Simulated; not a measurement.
# Two runs on LaPt$_{2}$Si$_{2}$

System: LaPt$_{2}$Si$_{2}$ (5 atoms in the cell).
Method of the first run: DFT r2SCAN, scalar-relativistic, plane waves, PAW, no spin polarisation.

Text and figures count atoms from 1; the logs count them from 0 in places.

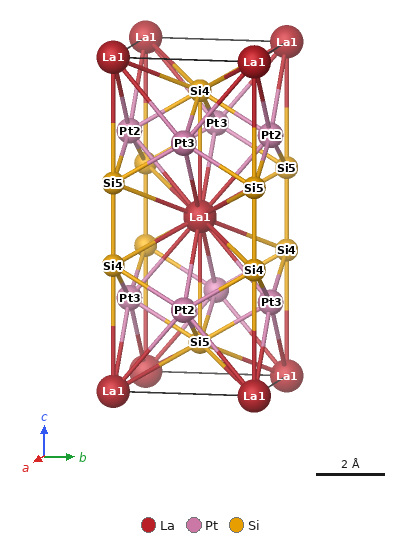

**Figure 1.** The structure as given in the input (ball-and-stick view of the cell 2 times as large as that of the calculation, set on its symmetry axes, seen slightly off an axis; atoms are numbered from 1 in the order of the input).

Input, the first run:
```yaml
crystal:
  lattice:
    - [-2.1315807775, 2.1315807775, 4.9694500095]
    - [2.1315807775, -2.1315807775, 4.9694500095]
    - [2.1315807775, 2.1315807775, -4.9694500095]
  atoms:
    - { symbol: La, position: [0.0, 0.0, 0.0] }
    - { symbol: Pt, position: [0.75, 0.25, 0.5] }
    - { symbol: Pt, position: [0.25, 0.75, 0.5] }
    - { symbol: Si, position: [0.3766617092, 0.3766617092, 0.0] }
    - { symbol: Si, position: [0.6233382908, 0.6233382908, 0.0] }
basis:
  ecutwfc: 500
  ecutrho_ratio: 4
kpoints:
  mp_grid: { grid: [10, 10, 10] }
hamiltonian:
  xc: r2scan
scf:
  occupations: { method: gaussian, width: 0.05 }
output:
  forces: true
  stress: true
  eigenvalues: true
  states_by_energy: { minimum_broadening: 0.05 }
```

Launched with:
```bash
dft run input.yaml --threads 8 --pin off --max-ram 15360MiB --backend cpu --events-out ev --progress --plain --runs-dir out
```

Hardware: 8 threads of Intel Xeon (Sapphire Rapids), 32 GiB of memory available, shared host.

Output, shortened to warnings, some set-up lines, iterations and results (the first run):
```
Basis set: ecut = 500 eV, 2291 PW (Γ), exchange–correlation on 180×180×180 points (64 copies of the dense FFT grid, shifted against one another)
Symmetry: 16 space group operations
k-points: 102 of 1000
Initial density: superposition of atomic densities (neutral atoms: chi_scale 0, normalization atom), corrected by the library's trained network
[...]
SCF iter   1: F=—  HF=-32621.803250 eV  |F-HF|=—  |Δ(HF+E_count)|=         —  Δρ=1.62e-2  dr2=5.01e-1  dr2_τ=7.25e-2  ethr=1.77e-3  ⟨swp⟩=5.9  Hψ=13920  notcnv=0
SCF iter   2: F=—  HF=-32621.815983 eV  |F-HF|=—  |Δ(HF+E_count)|=   1.27e-2  Δρ=5.07e-3  dr2=5.10e-2  dr2_τ=1.26e-2  ethr=9.11e-4  ⟨swp⟩=3.1  Hψ=5909  notcnv=0  defer=118
SCF iter   3: F=—  HF=-32621.813989 eV  |F-HF|=—  |Δ(HF+E_count)|=   1.99e-3  Δρ=2.70e-3  dr2=1.10e-2  dr2_τ=1.86e-4  ethr=9.27e-5  ⟨swp⟩=3.2  Hψ=4384  notcnv=0  defer=118
SCF iter   4: F=—  HF=-32621.812874 eV  |F-HF|=—  |Δ(HF+E_count)|=   1.11e-3  Δρ=5.53e-4  dr2=3.87e-4  dr2_τ=7.62e-6  ethr=2.00e-5  ⟨swp⟩=3.2  Hψ=5853  notcnv=0  defer=118
SCF iter   5: F=—  HF=-32621.812916 eV  |F-HF|=—  |Δ(HF+E_count)|=   4.15e-5  Δρ=1.50e-4  dr2=1.83e-5  dr2_τ=2.18e-6  ethr=7.04e-7  ⟨swp⟩=2.0  Hψ=5437  notcnv=0  defer=118
SCF iter   6: F=—  HF=-32621.812836 eV  |F-HF|=—  |Δ(HF+E_count)|=   7.93e-5  Δρ=4.11e-5  dr2=2.59e-6  dr2_τ=2.27e-7  ethr=3.32e-8  ⟨swp⟩=2.0  Hψ=5272  notcnv=0  defer=118
SCF iter   7: F=-32621.812836 eV  HF=-32621.812836 eV  |F-HF|=1.86e-8  |Δ(HF+E_count)|=  1.89e-10  Δρ=7.42e-6  dr2=4.66e-8  dr2_τ=1.75e-9  ethr=1.82e-10  ⟨swp⟩=9.9  Hψ=17509  …
SCF 1 converged in 7 iterations: F = -32621.812836 eV  dr2 = 4.66e-8
NSCF: frozen V_eff on 8 k-points
SCF converged after 7 iterations
Free energy (F): -32621.812836 eV
Harris-Foulkes:  -32621.812836 eV  (|F-HF|=1.86e-8)
Internal energy: -32621.809214 eV  (E = F + TS)
E sigma→0 (E₀):  -32621.811025 eV
Entropy (-TS):   -0.003623 eV (-0.725 meV/atom)
Fermi energy:    15.717002 eV
--- Per-component energies (eV) ---
  E_band       = -501.145522
  E_kinetic    = 1557.939034
  E_local      = -5193.737582  (includes V_loc(G=0)·N_el)
  E_nonlocal   = 543.006139
  E_hartree    = 2071.842277
  E_xc         = -741.079976
  E_vxc        = -944.678835  (∫ρ·V_xc dr)
  E_paw        = -25436.279477  (= ΣΔE_a)
  E_vpaw       = -663.927147  (= ΣTr[D̂ρ^β])
  E_aug_tail   = 0.000291  (compensation charges beyond the density's cutoff)
  E_vtau       = 56.556853  (kinetic-family band-sum trace: ∫τ·v_τ [+ j·A + Jᵃ·Aᵃ] dr)
  E_ewald      = -5422.952578
  E_core_change = -0.547342  (= ΣΔE_core)
  E_smearing   = -0.003623  (= −TS)
  E_closure    = -0.000000  (closes the sum)
  Σ components = -32621.812836   (vs F -32621.812836, Δ=0.00e0)
--- Forces (eV/Å), atoms counted from 1 ---
  atom   1  La    -0.00000000     0.00000000     0.00000000
  atom   2  Pt     0.00000000     0.00000000     0.00000000
  atom   3  Pt    -0.00000000     0.00000000     0.00000000
  atom   4  Si    -0.00000000    -0.00000000     0.01194288
  atom   5  Si     0.00000000     0.00000000    -0.01194288
  max |Σ_I F_I| component: 2.08e-17 eV/Å
--- Stress (GPa, compression-positive) ---
        2.335008       0.000000       0.000000
        0.000000       2.335008       0.000000
        0.000000       0.000000       2.121543
  P = ⅓ Tr σ = 2.2639 GPa (22.639 kbar)
```

The input of the second run differs as follows (lines with − go, lines with + come):
```diff
-    - [-2.1315807775, 2.1315807775, 4.9694500095]
-    - [2.1315807775, -2.1315807775, 4.9694500095]
-    - [2.1315807775, 2.1315807775, -4.9694500095]
+    - [-2.0505445284, 2.0505445284, 5.3699903739]
+    - [2.0505445284, -2.0505445284, 5.3699903739]
+    - [2.0505445284, 2.0505445284, -5.3699903739]
-    - { symbol: Si, position: [0.3766617092, 0.3766617092, 0.0] }
-    - { symbol: Si, position: [0.6233382908, 0.6233382908, 0.0] }
+    - { symbol: Si, position: [0.374, 0.374, 0.0] }
+    - { symbol: Si, position: [0.626, 0.626, 0.0] }
-  states_by_energy: { minimum_broadening: 0.05 }
```

Predict how the results change.

With the same functional and potentials, the second run lies 56.5 meV per atom higher. The pressure goes from 2.26 to 3.52 GPa. The largest force goes from 0.012 to 0.543 eV/Å. The number of SCF iterations is the same. The plane waves at Γ go from 2291 to 2315. On the same kind of shared host the second run took about 0.0079 times as long.

Output, shortened to warnings, some set-up lines, iterations and results (the second run):
```
Basis set: ecut = 500 eV, 2315 PW (Γ), FFT grids on a1+a3, a2+a3, a3, exchange–correlation on 120×120×180 points (64 copies of the dense FFT grid, shifted against one another)
Symmetry: 16 space group operations
k-points: 102 of 1000
Initial density: superposition of atomic densities (neutral atoms: chi_scale 0, normalization atom), corrected by the library's trained network
[...]
SCF iter   1: F=—  HF=-32621.511104 eV  |F-HF|=—  |Δ(HF+E_count)|=         —  Δρ=1.66e-2  dr2=5.60e-1  dr2_τ=7.80e-2  ethr=1.77e-3  ⟨swp⟩=6.1  Hψ=13885  notcnv=0
SCF iter   2: F=—  HF=-32621.528342 eV  |F-HF|=—  |Δ(HF+E_count)|=   1.72e-2  Δρ=4.76e-3  dr2=3.70e-2  dr2_τ=1.55e-2  ethr=1.02e-3  ⟨swp⟩=3.4  Hψ=6252  notcnv=0  defer=103
SCF iter   3: F=—  HF=-32621.530829 eV  |F-HF|=—  |Δ(HF+E_count)|=   2.49e-3  Δρ=2.78e-3  dr2=9.84e-3  dr2_τ=1.50e-4  ethr=6.73e-5  ⟨swp⟩=2.8  Hψ=3965  notcnv=0  defer=103
SCF iter   4: F=—  HF=-32621.530372 eV  |F-HF|=—  |Δ(HF+E_count)|=   4.57e-4  Δρ=5.13e-4  dr2=2.80e-4  dr2_τ=9.66e-6  ethr=1.79e-5  ⟨swp⟩=2.8  Hψ=5686  notcnv=0  defer=103
SCF iter   5: F=—  HF=-32621.530441 eV  |F-HF|=—  |Δ(HF+E_count)|=   6.89e-5  Δρ=1.34e-4  dr2=2.20e-5  dr2_τ=1.35e-6  ethr=5.09e-7  ⟨swp⟩=2.1  Hψ=5299  notcnv=0  defer=102
SCF iter   6: F=—  HF=-32621.530452 eV  |F-HF|=—  |Δ(HF+E_count)|=   1.14e-5  Δρ=4.24e-5  dr2=3.66e-6  dr2_τ=2.28e-7  ethr=4.00e-8  ⟨swp⟩=2.0  Hψ=5272  notcnv=0  defer=103
SCF iter   7: F=-32621.530452 eV  HF=-32621.530452 eV  |F-HF|=3.13e-8  |Δ(HF+E_count)|=   4.22e-8  Δρ=8.90e-6  dr2=8.63e-8  dr2_τ=2.90e-9  ethr=1.82e-10  ⟨swp⟩=9.8  Hψ=17482  …
SCF 1 converged in 7 iterations: F = -32621.530452 eV  dr2 = 8.63e-8
SCF converged after 7 iterations
Free energy (F): -32621.530452 eV
Harris-Foulkes:  -32621.530452 eV  (|F-HF|=3.13e-8)
Internal energy: -32621.526419 eV  (E = F + TS)
E sigma→0 (E₀):  -32621.528436 eV
Entropy (-TS):   -0.004034 eV (-0.807 meV/atom)
Fermi energy:    15.865283 eV
--- Per-component energies (eV) ---
  E_band       = -504.842899
  E_kinetic    = 1558.378319
  E_local      = -5436.535709  (includes V_loc(G=0)·N_el)
  E_nonlocal   = 542.421077
  E_hartree    = 2191.343112
  E_xc         = -741.424389
  E_vxc        = -945.095443  (∫ρ·V_xc dr)
  E_paw        = -25435.873390  (= ΣΔE_a)
  E_vpaw       = -663.221596  (= ΣTr[D̂ρ^β])
  E_aug_tail   = 0.000290  (compensation charges beyond the density's cutoff)
  E_vtau       = 56.509594  (kinetic-family band-sum trace: ∫τ·v_τ [+ j·A + Jᵃ·Aᵃ] dr)
  E_ewald      = -5299.288388
  E_core_change = -0.547342  (= ΣΔE_core)
  E_smearing   = -0.004034  (= −TS)
  E_closure    = 0.000000  (closes the sum)
  Σ components = -32621.530452   (vs F -32621.530452, Δ=0.00e0)
--- Forces (eV/Å), atoms counted from 1 ---
  atom   1  La     0.00000000     0.00000000    -0.00000000
  atom   2  Pt    -0.00000000     0.00000000     0.00000000
  atom   3  Pt     0.00000000     0.00000000     0.00000000
  atom   4  Si    -0.00000000     0.00000000     0.54278651
  atom   5  Si     0.00000000    -0.00000000    -0.54278651
  max |Σ_I F_I| component: 6.94e-18 eV/Å
--- Stress (GPa, compression-positive) ---
        7.219455       0.000000       0.000000
        0.000000       7.219455       0.000000
       -0.000000       0.000000      -3.891445
  P = ⅓ Tr σ = 3.5158 GPa (35.158 kbar)
```

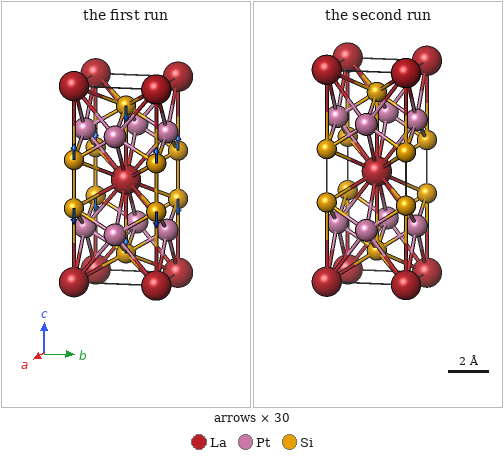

**Figure 2.** The two input geometries at one scale (ball-and-stick view of the cell 2 times as large as that of the calculation, set on its symmetry axes, seen slightly off an axis). The blue arrows on the first give the shifts of the atoms relative to the cell, magnified 30 times. The largest moves relative to the cell, 0.029 Å, are those of Si atoms. Pt and La stay in place. The drawn cell changes at constant volume: a = b 4.263 → 4.101 Å (−3.8 %), c 9.939 → 10.740 Å (+8.1 %). Among the contacts that change: La–Si 3.744 → 4.017 Å, Si–Si 2.452 → 2.706 Å, La–Pt 3.274 → 3.378 Å, La–Si 3.254 → 3.200 Å.

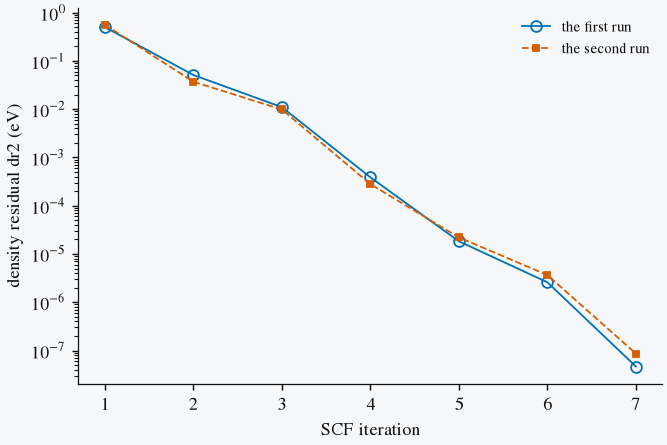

**Figure 3.** Convergence of the two runs: density residual dr2 against the SCF iteration. The first run takes 7 iterations in all, and the second run takes 7.

The two runs side by side:

| quantity | the first run | the second run |
| --- | --- | --- |
| outcome | converged | converged |
| free energy per atom (eV) | −6524.3626 | −6524.3061 |
| energy per atom, smearing taken to zero (eV) | −6524.3622 | −6524.3057 |
| gap on the mesh (eV) | 0.00 | 0.00 |
| pressure (GPa) | 2.26 | 3.52 |
| largest force (eV/Å) | 0.012 | 0.543 |
| SCF iterations | 7 | 7 |
| irreducible k-points | 102 | 102 |
| plane waves at Γ | 2291 | 2315 |
| wall time (shared host) | 6.9 min | 3.3 s |

For both runs: Spin–orbit coupling is left out, which matters for Pt.
